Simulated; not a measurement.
**Geometry relaxation of Si₆₂P (charge −1) (part 1 of 2)**

The run: geometry relaxation of Si₆₂P (defect cell, 63 atoms in the cell, total charge −1). Method and program: DFT, PBEsol, PAW, plane waves.

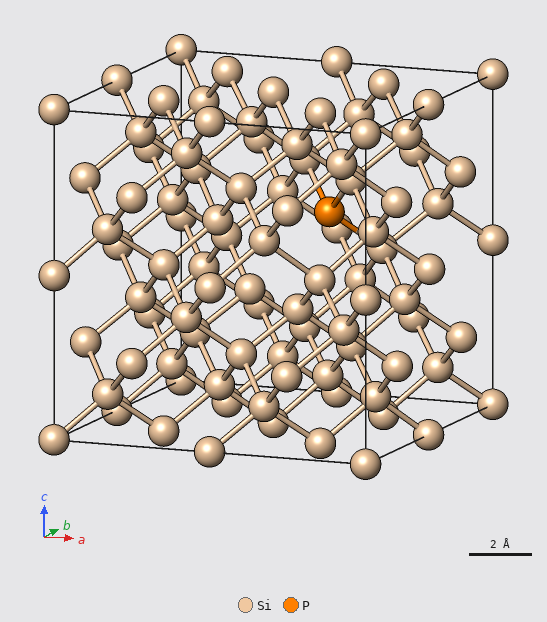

The input geometry (ball-and-stick view of the cell of the calculation, seen slightly off an axis). An atom can appear more than once, as a periodic image. Near neighbours in the periodic cell (some may lie outside the picture): Si has 4 Si at 2.26 to 2.43 Å; Si has 1 P at 2.30 to 2.39 Å and 3 Si at 2.30 to 2.37 Å; Si has 3 Si at 2.28 to 2.41 Å; P has 3 Si at 2.30 to 2.39 Å.

Input:
```yaml
crystal:
  lattice:
    - [10.865579, 0.000000, 0.000000]
    - [0.000000, 10.865579, 0.000000]
    - [0.000000, 0.000000, 10.865579]
  atoms:
    - { symbol: Si, position: [0.999721, 0.000187, 0.000665] }
    - { symbol: Si, position: [0.999125, 0.003385, 0.497173] }
    - { symbol: Si, position: [0.996969, 0.501932, 0.998522] }
    - { symbol: Si, position: [0.000063, 0.502582, 0.500121] }
    - { symbol: Si, position: [0.498357, 0.001662, 0.000843] }
    - { symbol: Si, position: [0.501126, 0.998977, 0.498094] }
    - { symbol: Si, position: [0.499749, 0.500395, 0.999437] }
    - { symbol: Si, position: [0.121446, 0.124050, 0.125504] }
    - { symbol: Si, position: [0.121854, 0.121368, 0.624856] }
    - { symbol: Si, position: [0.122992, 0.625342, 0.126750] }
    - { symbol: Si, position: [0.125170, 0.625424, 0.623752] }
    - { symbol: Si, position: [0.622532, 0.125063, 0.124949] }
    - { symbol: Si, position: [0.623567, 0.125622, 0.627020] }
    - { symbol: Si, position: [0.623554, 0.623761, 0.129041] }
    - { symbol: Si, position: [0.250404, 0.247895, 0.000846] }
    - { symbol: Si, position: [0.250788, 0.249099, 0.503647] }
    - { symbol: Si, position: [0.251592, 0.745592, 0.999422] }
    - { symbol: Si, position: [0.247836, 0.748542, 0.502081] }
    - { symbol: Si, position: [0.752511, 0.250869, 0.999926] }
    - { symbol: Si, position: [0.750638, 0.249866, 0.494214] }
    - { symbol: Si, position: [0.751165, 0.751244, 0.996903] }
    - { symbol: Si, position: [0.747533, 0.750137, 0.500013] }
    - { symbol: Si, position: [0.377032, 0.376717, 0.127107] }
    - { symbol: Si, position: [0.371285, 0.377156, 0.625536] }
    - { symbol: Si, position: [0.377708, 0.872289, 0.123765] }
    - { symbol: Si, position: [0.375905, 0.876337, 0.623765] }
    - { symbol: Si, position: [0.877908, 0.377074, 0.127954] }
    - { symbol: Si, position: [0.872495, 0.373369, 0.627508] }
    - { symbol: Si, position: [0.875252, 0.873575, 0.126090] }
    - { symbol: Si, position: [0.876352, 0.871860, 0.622532] }
    - { symbol: Si, position: [0.250131, 0.998866, 0.250181] }
    - { symbol: Si, position: [0.248767, 0.002893, 0.751523] }
    - { symbol: Si, position: [0.250824, 0.496482, 0.255551] }
    - { symbol: Si, position: [0.251772, 0.499027, 0.751139] }
    - { symbol: Si, position: [0.747350, 0.997847, 0.247401] }
    - { symbol: Si, position: [0.749481, 0.000384, 0.749265] }
    - { symbol: Si, position: [0.751965, 0.497938, 0.251307] }
    - { symbol: Si, position: [0.749174, 0.499951, 0.753407] }
    - { symbol: Si, position: [0.372365, 0.126712, 0.375752] }
    - { symbol: Si, position: [0.374696, 0.124349, 0.873783] }
    - { symbol: Si, position: [0.374270, 0.622432, 0.372366] }
    - { symbol: Si, position: [0.376088, 0.631975, 0.877035] }
    - { symbol: Si, position: [0.878863, 0.124807, 0.375427] }
    - { symbol: Si, position: [0.872325, 0.123761, 0.877217] }
    - { symbol: Si, position: [0.870397, 0.624290, 0.377342] }
    - { symbol: Si, position: [0.877632, 0.625078, 0.876830] }
    - { symbol: Si, position: [0.000172, 0.248075, 0.251878] }
    - { symbol: Si, position: [0.998268, 0.247086, 0.748722] }
    - { symbol: Si, position: [0.999599, 0.753875, 0.248290] }
    - { symbol: Si, position: [0.999241, 0.747270, 0.750366] }
    - { symbol: Si, position: [0.499813, 0.248188, 0.252166] }
    - { symbol: Si, position: [0.498737, 0.249106, 0.753951] }
    - { symbol: Si, position: [0.500146, 0.745980, 0.245971] }
    - { symbol: Si, position: [0.498973, 0.750133, 0.752042] }
    - { symbol: Si, position: [0.126447, 0.371616, 0.374489] }
    - { symbol: Si, position: [0.125283, 0.375176, 0.873800] }
    - { symbol: Si, position: [0.122574, 0.878366, 0.373827] }
    - { symbol: Si, position: [0.121949, 0.878423, 0.875381] }
    - { symbol: Si, position: [0.629524, 0.373721, 0.375067] }
    - { symbol: Si, position: [0.626633, 0.375036, 0.873594] }
    - { symbol: Si, position: [0.625634, 0.874965, 0.374440] }
    - { symbol: Si, position: [0.621772, 0.874464, 0.874366] }
    - { symbol: P, position: [0.627930, 0.626564, 0.623901] }
  symmetry: { detect: false }
kpoints:
  mp_grid: { grid: [1, 1, 1], shift: [0.25, 0.25, 0.25] }
hamiltonian:
  xc: pbesol
total_charge: -1
scf:
  occupations: { method: fermi_dirac, width: 0.01 }
relax:
  f_tol: 0.03
  max_steps: 80
  escape_saddle: false
  adjacent_minimum: "off"
output:
  forces: true
  eigenvalues: true
  populations: true
  charged_corrections: { epsilon: 11.7 }
```

Run on 1 × NVIDIA H100 80GB HBM3, 5 threads of AMD EPYC, 65 GiB of memory available, shared host.

Command:
```bash
dft run in.yaml --threads 5 --pin off --max-ram 61750MiB --runs-dir r --events-out ev --progress --plain --backend cuda --devices 0, --max-vram 37GiB
```

Log:
```
Pseudopotentials: kind: paw
Functional definition: PBEsol
  exchange = pbesol_x
  correlation = pbesol_c
Crystal: 63 atoms, lattice volume = 1282.799 Å³
Basis set: ecut = 420 eV, 25173 PW (Γ), exchange–correlation on 150×150×150 points (8 copies of the dense FFT grid, shifted against one another)
Bands: 190, of which v1, the nominal top of the filled ones, is band 127 counted from 1 (126 counted from 0)
Symmetry: 1 space group operations
k-points: 1
Non-local potential: Si, projectors of the file, l = 0: 2, l = 1: 2, l = 2: 2
Non-local potential: P, projectors of the file, l = 0: 2, l = 1: 2, l = 2: 2
PAW form: soft (Blöchl's): semilocal exchange-correlation on the pseudo side does not see the compensation charge
PAW frozen core: Si, regenerated for the run's functional, and the local potential with it (the file was generated under x = pbe(κ = 0.804, μ = 0.2195149727645171), c = pbe(β = 0.06672455060314922))
PAW frozen core: P, regenerated for the run's functional, and the local potential with it (the file was generated under x = pbe(κ = 0.804, μ = 0.2195149727645171), c = pbe(β = 0.06672455060314922))
PAW one-centre angular grid: Si, 110 points (default); XC on 64 Gauss nodes
PAW one-centre angular grid: P, 110 points (default); XC on 64 Gauss nodes
Initial density: superposition of atomic densities (neutral atoms scaled as one to the charged cell's electrons: chi_scale 0, normalization atom), corrected by the library's trained network
Initial wavefunctions: pseudopotential atomic-orbital guess
Functional: x = pbesol(κ = 0.804, μ = 0.12345679012345678), c = pbesol(β = 0.046)
SCF iter   1: F=—  HF=-39262.464962 eV  |F-HF|=—  |Δ(HF+E_count)|=         —  Δρ=4.96e-3  dr2=7.02e-1  ethr=1.77e-3  ⟨swp⟩=10.0  Hψ=1145  notcnv=0  defer=7
preconditioner: auto → Resta (q_TF=auto, 2.083 Å⁻¹)  ε∞=5.6  [insulator: Δε(μ)=0.035 eV  Ē_g=7.741 eV  σ=0.010 eV  W_gap=0.70  n_scr=178 (ndim 8)  ℏωp=16.5 eV  f_vac=0.000  D(μ)=50.56/eV (n_scr^D=436)  ε∞_Penn≈5.6]
SCF iter   2: F=—  HF=-39262.400183 eV  |F-HF|=—  |Δ(HF+E_count)|=   6.48e-2  Δρ=3.36e-3  dr2=3.59e-1  ethr=2.77e-4  ⟨swp⟩=2.0  Hψ=231  notcnv=0  defer=40
preconditioner: auto → Kerker (q_TF=auto, 2.083 Å⁻¹)  [metal: Δε(μ)=0.019 eV  Ē_g=7.746 eV  σ=0.010 eV  W_gap=0.44  n_scr=178 (ndim 8)  ℏωp=16.5 eV  f_vac=0.000  D(μ)=80.32/eV (n_scr^D=798)]
SCF iter   3: F=—  HF=-39262.379446 eV  |F-HF|=—  |Δ(HF+E_count)|=   2.07e-2  Δρ=2.22e-3  dr2=1.80e-1  ethr=1.41e-4  ⟨swp⟩=2.0  Hψ=146  notcnv=0  defer=45
preconditioner: auto → Resta (q_TF=auto, 2.083 Å⁻¹)  ε∞=5.5  [insulator: Δε(μ)=0.025 eV  Ē_g=7.746 eV  σ=0.010 eV  W_gap=0.56  n_scr=178 (ndim 8)  ℏωp=16.5 eV  f_vac=0.000  D(μ)=68.56/eV (n_scr^D=618)  ε∞_Penn≈5.5]
SCF iter   4: F=—  HF=-39262.365485 eV  |F-HF|=—  |Δ(HF+E_count)|=   1.40e-2  Δρ=4.21e-4  dr2=7.18e-3  ethr=7.07e-5  ⟨swp⟩=2.0  Hψ=136  notcnv=0  defer=55
SCF iter   5: F=—  HF=-39262.367113 eV  |F-HF|=—  |Δ(HF+E_count)|=   1.63e-3  Δρ=5.55e-4  dr2=1.45e-2  ethr=2.83e-6  ⟨swp⟩=3.0  Hψ=273  notcnv=0  defer=55
SCF iter   6: F=—  HF=-39262.366834 eV  |F-HF|=—  |Δ(HF+E_count)|=   2.79e-4  Δρ=9.44e-5  dr2=1.60e-4  ethr=2.83e-6  ⟨swp⟩=1.0  Hψ=135  notcnv=0  defer=55
SCF iter   7: F=—  HF=-39262.366900 eV  |F-HF|=—  |Δ(HF+E_count)|=   6.58e-5  Δρ=2.77e-5  dr2=4.38e-5  ethr=6.30e-8  ⟨swp⟩=2.0  Hψ=232  notcnv=0  defer=55
SCF iter   8: F=-39262.366898 eV  HF=-39262.366899 eV  |F-HF|=8.96e-7  |Δ(HF+E_count)|=   4.25e-7  Δρ=6.22e-6  dr2=1.47e-6  ethr=8.86e-9  ⟨swp⟩=18.0  Hψ=1226  notcnv=0
SCF 1 converged in 8 iterations: F = -39262.366898 eV  dr2 = 1.47e-6
  greatest PAW one-centre occupation: 0.794 electrons in one spin orbital (limit 2), on the P atom at site 62 (counted from 0), in its partial waves of l = 0
relax step   1: F+E_penalty+E_count = -39262.36689848 eV  Δ(F+E_penalty+E_count) = +0.000e0 eV  max|allowed force component| = 1.322e0 eV/Å  Δτ_max = 0.0000 Å  (8 SCF iters, dr2 threshold 2.25e-5 eV, accepted)
Initial density: handed on by an earlier stage of this run
Initial wavefunctions: those handed on with the density
iter 1 solved again at ethr=1.05e-4 eV; its pass at ethr=3.10e-3 eV (dr2=2.67e-1 eV) is discarded
SCF iter   1: F=—  HF=-39263.400989 eV  |F-HF|=—  |Δ(HF+E_count)|=         —  Δρ=4.17e-3  dr2=2.71e-1  ethr=1.05e-4  ⟨swp⟩=2.0  Hψ=761  notcnv=0  defer=55
preconditioner: auto → Kerker (q_TF=auto, 2.083 Å⁻¹)  [metal: Δε(μ)=0.006 eV  Ē_g=7.743 eV  σ=0.010 eV  W_gap=0.15  n_scr=178 (ndim 8)  ℏωp=16.5 eV  f_vac=0.000  D(μ)=97.61/eV (n_scr^D=1140)]
SCF iter   2: F=—  HF=-39263.365102 eV  |F-HF|=—  |Δ(HF+E_count)|=   3.59e-2  Δρ=2.42e-3  dr2=8.55e-2  ethr=1.05e-4  ⟨swp⟩=2.0  Hψ=146  notcnv=0  defer=55
SCF iter   3: F=—  HF=-39263.350968 eV  |F-HF|=—  |Δ(HF+E_count)|=   1.41e-2  Δρ=1.40e-3  dr2=7.61e-2  ethr=3.37e-5  ⟨swp⟩=2.0  Hψ=214  notcnv=0  defer=55
SCF iter   4: F=—  HF=-39263.346762 eV  |F-HF|=—  |Δ(HF+E_count)|=   4.21e-3  Δρ=1.77e-4  dr2=2.13e-3  ethr=3.00e-5  ⟨swp⟩=1.0  Hψ=135  notcnv=0  defer=55
SCF iter   5: F=—  HF=-39263.346486 eV  |F-HF|=—  |Δ(HF+E_count)|=   2.77e-4  Δρ=1.91e-4  dr2=1.69e-3  ethr=8.39e-7  ⟨swp⟩=2.0  Hψ=272  notcnv=0  defer=55
SCF iter   6: F=—  HF=-39263.346418 eV  |F-HF|=—  |Δ(HF+E_count)|=   6.73e-5  Δρ=8.38e-5  dr2=3.25e-4  ethr=6.66e-7  ⟨swp⟩=1.0  Hψ=135  notcnv=0  defer=55
SCF iter   7: F=-39263.346381 eV  HF=-39263.346397 eV  |F-HF|=1.61e-5  |Δ(HF+E_count)|=   2.10e-5  Δρ=1.88e-5  dr2=2.14e-5  ethr=3.94e-8  ⟨swp⟩=15.0  Hψ=1403  notcnv=0
SCF 2 converged in 7 iterations: F = -39263.346381 eV  dr2 = 2.14e-5
  greatest PAW one-centre occupation: 0.802 electrons in one spin orbital (limit 2), on the P atom at site 62 (counted from 0), in its partial waves of l = 0
relax step   2: F+E_penalty+E_count = -39263.34638119 eV  Δ(F+E_penalty+E_count) = -9.795e-1 eV  max|allowed force component| = 4.610e-1 eV/Å  Δτ_max = 0.1952 Å  (7 SCF iters, dr2 threshold 1.00e-4 eV, accepted)
preconditioner: auto → Kerker (q_TF=auto, 2.083 Å⁻¹)  [metal: Δε(μ)=0.005 eV  Ē_g=7.739 eV  σ=0.010 eV  W_gap=0.14  n_scr=178 (ndim 8)  ℏωp=16.5 eV  f_vac=0.000  D(μ)=98.16/eV (n_scr^D=1140)]
relax step   3: F+E_penalty+E_count = -39263.52348296 eV  Δ(F+E_penalty+E_count) = -1.771e-1 eV  max|allowed force component| = 1.135e-1 eV/Å  Δτ_max = 0.1285 Å  (7 SCF iters, dr2 threshold 1.33e-5 eV, accepted)
preconditioner: auto → Resta (q_TF=auto, 2.083 Å⁻¹)  ε∞=5.6  [insulator: Δε(μ)=0.026 eV  Ē_g=7.728 eV  σ=0.010 eV  W_gap=0.57  n_scr=178 (ndim 8)  ℏωp=16.5 eV  f_vac=0.000  D(μ)=67.62/eV (n_scr^D=618)  ε∞_Penn≈5.6]
preconditioner: auto → Kerker (q_TF=auto, 2.083 Å⁻¹)  [metal: Δε(μ)=0.004 eV  Ē_g=7.728 eV  σ=0.010 eV  W_gap=0.10  n_scr=178 (ndim 8)  ℏωp=16.5 eV  f_vac=0.000  D(μ)=99.07/eV (n_scr^D=1140)]
relax step   4: F+E_penalty+E_count = -39263.53602032 eV  Δ(F+E_penalty+E_count) = -1.254e-2 eV  max|allowed force component| = 4.175e-2 eV/Å  Δτ_max = 0.0560 Å  (10 SCF iters, accepted)
preconditioner: auto → Resta (q_TF=auto, 2.083 Å⁻¹)  ε∞=5.6  [insulator: Δε(μ)=0.092 eV  Ē_g=7.729 eV  σ=0.010 eV  W_gap=0.98  n_scr=178 (ndim 8)  ℏωp=16.5 eV  f_vac=0.000  D(μ)=3.90/eV (n_scr^D=6)  ε∞_Penn≈5.6]
preconditioner: auto → Kerker (q_TF=auto, 2.083 Å⁻¹)  [metal: Δε(μ)=0.006 eV  Ē_g=7.727 eV  σ=0.010 eV  W_gap=0.14  n_scr=178 (ndim 8)  ℏωp=16.5 eV  f_vac=0.000  D(μ)=97.96/eV (n_scr^D=1140)]
preconditioner: auto → Resta (q_TF=auto, 2.083 Å⁻¹)  ε∞=5.6  [insulator: Δε(μ)=0.039 eV  Ē_g=7.728 eV  σ=0.010 eV  W_gap=0.75  n_scr=178 (ndim 8)  ℏωp=16.5 eV  f_vac=0.000  D(μ)=43.03/eV (n_scr^D=340)  ε∞_Penn≈5.6]
relax step   5: F+E_penalty+E_count = -39263.54536830 eV  Δ(F+E_penalty+E_count) = -9.348e-3 eV  max|allowed force component| = 1.135e-1 eV/Å  Δτ_max = 0.0412 Å  (11 SCF iters, accepted)
preconditioner: auto → Resta (q_TF=auto, 2.083 Å⁻¹)  ε∞=5.6  [insulator: Δε(μ)=0.444 eV  Ē_g=7.729 eV  σ=0.010 eV  W_gap=1.00  n_scr=178 (ndim 8)  ℏωp=16.5 eV  f_vac=0.000  D(μ)=0.00/eV (n_scr^D=0)  ε∞_Penn≈5.6]
relax step   6: F+E_penalty+E_count = -39263.59423438 eV  Δ(F+E_penalty+E_count) = -4.887e-2 eV  max|allowed force component| = 3.224e-1 eV/Å  Δτ_max = 0.1956 Å  (7 SCF iters, dr2 threshold 1.74e-6 eV, accepted)
preconditioner: auto → Resta (q_TF=auto, 2.083 Å⁻¹)  ε∞=5.6  [insulator: Δε(μ)=0.561 eV  Ē_g=7.731 eV  σ=0.010 eV  W_gap=1.00  n_scr=178 (ndim 8)  ℏωp=16.5 eV  f_vac=0.000  D(μ)=0.00/eV (n_scr^D=0)  ε∞_Penn≈5.6]
relax step   7: F+E_penalty+E_count = -39263.45596231 eV  Δ(F+E_penalty+E_count) = +1.383e-1 eV  max|allowed force component| = 6.473e-1 eV/Å  Δτ_max = 0.1981 Å  (5 SCF iters, dr2 threshold 1.00e-4 eV, rejected (line search))
preconditioner: auto → Resta (q_TF=auto, 2.083 Å⁻¹)  ε∞=5.6  [insulator: Δε(μ)=0.185 eV  Ē_g=7.723 eV  σ=0.010 eV  W_gap=1.00  n_scr=178 (ndim 8)  ℏωp=16.5 eV  f_vac=0.000  D(μ)=0.04/eV (n_scr^D=0)  ε∞_Penn≈5.6]
relax step   8: F+E_penalty+E_count = -39263.61604914 eV  Δ(F+E_penalty+E_count) = -2.181e-2 eV  max|allowed force component| = 1.954e-1 eV/Å  Δτ_max = 0.0950 Å  (8 SCF iters, accepted)
preconditioner: auto → Resta (q_TF=auto, 2.083 Å⁻¹)  ε∞=5.6  [insulator: Δε(μ)=0.373 eV  Ē_g=7.724 eV  σ=0.010 eV  W_gap=1.00  n_scr=178 (ndim 8)  ℏωp=16.5 eV  f_vac=0.000  D(μ)=0.00/eV (n_scr^D=0)  ε∞_Penn≈5.6]
relax step   9: F+E_penalty+E_count = -39263.67196594 eV  Δ(F+E_penalty+E_count) = -5.592e-2 eV  max|allowed force component| = 1.196e-1 eV/Å  Δτ_max = 0.0959 Å  (5 SCF iters, dr2 threshold 1.40e-5 eV, accepted)
preconditioner: auto → Resta (q_TF=auto, 2.083 Å⁻¹)  ε∞=5.6  [insulator: Δε(μ)=0.404 eV  Ē_g=7.718 eV  σ=0.010 eV  W_gap=1.00  n_scr=178 (ndim 8)  ℏωp=16.5 eV  f_vac=0.000  D(μ)=0.00/eV (n_scr^D=0)  ε∞_Penn≈5.6]
SCF iter   2: F=—  HF=-39263.680729 eV  |F-HF|=—  |Δ(HF+E_count)|=   1.01e-3  Δρ=3.79e-4  dr2=1.49e-3  ethr=2.59e-6  ⟨swp⟩=2.0  Hψ=236  notcnv=0  defer=55
SCF iter   3: F=—  HF=-39263.679339 eV  |F-HF|=—  |Δ(HF+E_count)|=   1.39e-3  Δρ=6.47e-5  dr2=9.27e-5  ethr=5.88e-7  ⟨swp⟩=3.0  Hψ=299  notcnv=0  defer=55
SCF iter   4: F=-39263.679327 eV  HF=-39263.679328 eV  |F-HF|=9.37e-7  |Δ(HF+E_count)|=   1.04e-5  Δρ=1.39e-5  dr2=3.49e-6  ethr=2.07e-9  ⟨swp⟩=13.0  Hψ=1184  notcnv=0
SCF 10 converged in 4 iterations: F = -39263.679327 eV  dr2 = 3.49e-6
  greatest PAW one-centre occupation: 0.801 electrons in one spin orbital (limit 2), on the P atom at site 62 (counted from 0), in its partial waves of l = 0
relax step  10: F+E_penalty+E_count = -39263.67932740 eV  Δ(F+E_penalty+E_count) = -7.361e-3 eV  max|allowed force component| = 8.230e-2 eV/Å  Δτ_max = 0.0334 Å  (4 SCF iters, dr2 threshold 5.25e-6 eV, accepted)
SCF iter   1: F=—  HF=-39263.683396 eV  |F-HF|=—  |Δ(HF+E_count)|=         —  Δρ=1.12e-3  dr2=1.70e-2  ethr=5.51e-5  ⟨swp⟩=4.0  Hψ=377  notcnv=0  defer=55
preconditioner: auto → Resta (q_TF=auto, 2.083 Å⁻¹)  ε∞=5.6  [insulator: Δε(μ)=0.354 eV  Ē_g=7.719 eV  σ=0.010 eV  W_gap=1.00  n_scr=178 (ndim 8)  ℏωp=16.5 eV  f_vac=0.000  D(μ)=0.00/eV (n_scr^D=0)  ε∞_Penn≈5.6]
SCF iter   2: F=—  HF=-39263.680675 eV  |F-HF|=—  |Δ(HF+E_count)|=   2.72e-3  Δρ=5.77e-4  dr2=3.34e-3  ethr=6.70e-6  ⟨swp⟩=2.0  Hψ=222  notcnv=0  defer=55
SCF iter   3: F=—  HF=-39263.678747 eV  |F-HF|=—  |Δ(HF+E_count)|=   1.93e-3  Δρ=1.20e-4  dr2=2.22e-4  ethr=1.32e-6  ⟨swp⟩=2.0  Hψ=205  notcnv=0  defer=55
SCF iter   4: F=—  HF=-39263.678898 eV  |F-HF|=—  |Δ(HF+E_count)|=   1.51e-4  Δρ=2.12e-5  dr2=1.48e-5  ethr=8.74e-8  ⟨swp⟩=3.0  Hψ=210  notcnv=0  defer=55
SCF iter   5: F=-39263.678899 eV  HF=-39263.678899 eV  |F-HF|=5.72e-7  |Δ(HF+E_count)|=   1.12e-6  Δρ=8.22e-6  dr2=1.51e-6  ethr=9.98e-10  ⟨swp⟩=14.0  Hψ=1162  notcnv=0
SCF 11 converged in 5 iterations: F = -39263.678899 eV  dr2 = 1.51e-6
  greatest PAW one-centre occupation: 0.799 electrons in one spin orbital (limit 2), on the P atom at site 62 (counted from 0), in its partial waves of l = 0
relax step  11: F+E_penalty+E_count = -39263.67889853 eV  Δ(F+E_penalty+E_count) = +4.289e-4 eV  max|allowed force component| = 1.273e-1 eV/Å  Δτ_max = 0.0417 Å  (5 SCF iters, dr2 threshold 2.54e-6 eV, rejected (line search))
SCF iter   1: F=—  HF=-39263.685057 eV  |F-HF|=—  |Δ(HF+E_count)|=         —  Δρ=7.50e-4  dr2=7.29e-3  ethr=3.07e-5  ⟨swp⟩=3.0  Hψ=371  notcnv=0  defer=55
preconditioner: auto → Resta (q_TF=auto, 2.083 Å⁻¹)  ε∞=5.6  [insulator: Δε(μ)=0.391 eV  Ē_g=7.718 eV  σ=0.010 eV  W_gap=1.00  n_scr=178 (ndim 8)  ℏωp=16.5 eV  f_vac=0.000  D(μ)=0.00/eV (n_scr^D=0)  ε∞_Penn≈5.6]
SCF iter   2: F=—  HF=-39263.683885 eV  |F-HF|=—  |Δ(HF+E_count)|=   1.17e-3  Δρ=3.93e-4  dr2=1.51e-3  ethr=2.87e-6  ⟨swp⟩=2.0  Hψ=234  notcnv=0  defer=55
SCF iter   3: F=—  HF=-39263.682301 eV  |F-HF|=—  |Δ(HF+E_count)|=   1.58e-3  Δρ=7.33e-5  dr2=9.59e-5  ethr=5.95e-7  ⟨swp⟩=2.0  Hψ=199  notcnv=0  defer=55
SCF iter   4: F=—  HF=-39263.682479 eV  |F-HF|=—  |Δ(HF+E_count)|=   1.78e-4  Δρ=1.38e-5  dr2=6.05e-6  ethr=3.78e-8  ⟨swp⟩=3.0  Hψ=210  notcnv=0  defer=55
SCF iter   5: F=—  HF=-39263.682479 eV  |F-HF|=—  |Δ(HF+E_count)|=   3.91e-7  Δρ=5.17e-6  dr2=7.27e-7  ethr=2.38e-9  ⟨swp⟩=2.0  Hψ=231  notcnv=0  defer=55
SCF iter   6: F=-39263.682479 eV  HF=-39263.682479 eV  |F-HF|=4.19e-8  |Δ(HF+E_count)|=   3.83e-8  Δρ=1.56e-6  dr2=7.84e-8  ethr=3.94e-11  ⟨swp⟩=14.0  Hψ=1106  notcnv=0
SCF 12 converged in 6 iterations: F = -39263.682479 eV  dr2 = 7.84e-8
  greatest PAW one-centre occupation: 0.800 electrons in one spin orbital (limit 2), on the P atom at site 62 (counted from 0), in its partial waves of l = 0
relax step  12: F+E_penalty+E_count = -39263.68247922 eV  Δ(F+E_penalty+E_count) = -3.152e-3 eV  max|allowed force component| = 2.280e-2 eV/Å  Δτ_max = 0.0207 Å  (6 SCF iters, accepted)
```

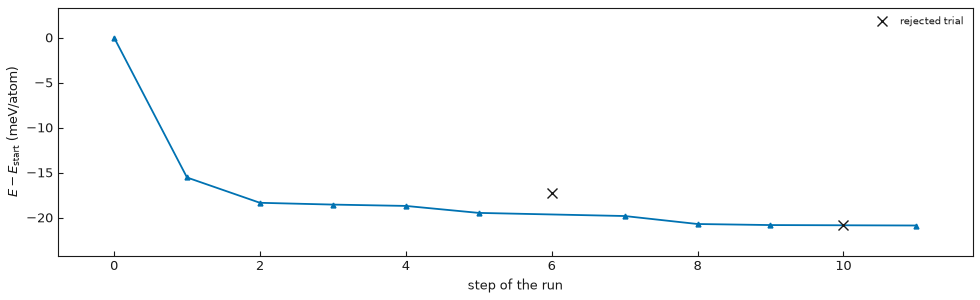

Progress of the relaxation, step by step (the first geometry is step 0 here and step 1 in the log).

The PBEsol relaxation behind this (63 atoms in its input) took 21 s of wall time on one NVIDIA H100 GPU, with 5 threads of AMD EPYC 7R13. The machine was shared with other jobs. The program was a development build.
